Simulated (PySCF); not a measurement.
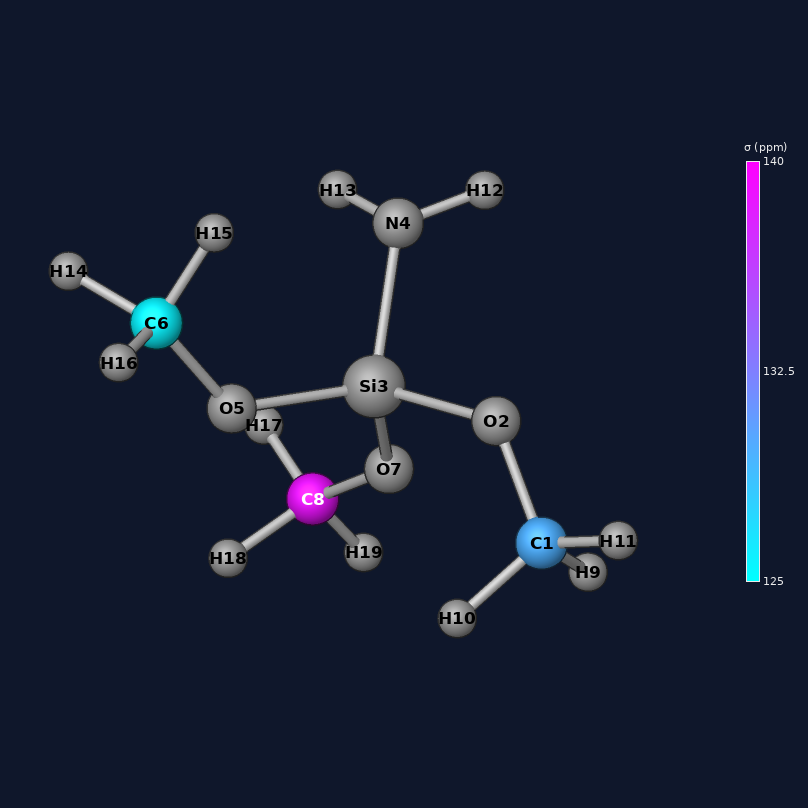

Atoms are coloured by their isotropic NMR shieldings (C only, the others grey). Geometry: a frame of a GFN2-xTB molecular-dynamics simulation, not a minimum. Properties computed with GIAO PBE0/pcSseg-1 NMR shielding, non-relativistic, gas phase (PySCF 2.14.0).

Give the isotropic NMR shieldings of the C atoms atom by atom.

```json
{"atom": "C1", "σ (ppm)": "129.7"}
{"atom": "C6", "σ (ppm)": "125.6"}
{"atom": "C8", "σ (ppm)": "138.8"}
```

Timing: the PBE0/pcSseg-1 NMR shielding run behind this (19 atoms in its input) took 85 s on one thread (processor not recorded).
